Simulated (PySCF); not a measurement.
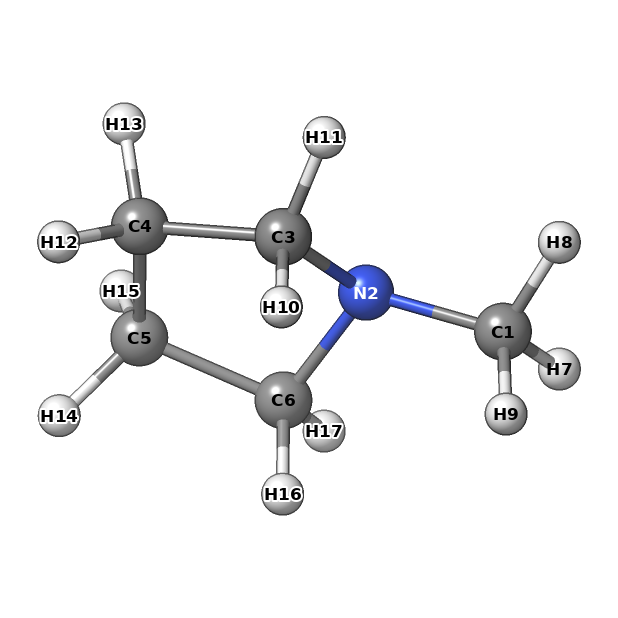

Atoms carry their numbers in the input. The computed structure is the end point of a PBE0-D3(BJ)/def2-SVP optimisation. No frequency run is at hand to confirm it as a minimum.

Estimate the angles C1–N2–C3, N2–C3–H10, N2–C6–H16, N2–C6–H17, C3–C4–C5, C3–C4–H13, C4–C3–H10, C4–C3–H11, C4–C5–H14, C4–C5–H15, C5–C4–H13, C6–C5–H15.

| angle | degrees |
| --- | --- |
| C1–N2–C3 | 115.4 |
| N2–C3–H10 | 111.4 |
| N2–C6–H16 | 111.4 |
| N2–C6–H17 | 111.1 |
| C3–C4–C5 | 104.1 |
| C3–C4–H13 | 110.4 |
| C4–C3–H10 | 110.2 |
| C4–C3–H11 | 113.5 |
| C4–C5–H14 | 112.8 |
| C4–C5–H15 | 110.6 |
| C5–C4–H13 | 110.5 |
| C6–C5–H15 | 110.6 |

Run time: the PBE0-D3(BJ)/def2-SVP geometry optimisation behind this (17 atoms in its input) took 58 s of wall time on one thread of Arm Neoverse V1, with a peak memory of 0.61 GiB. The host was shared with other jobs, which can slow a run.
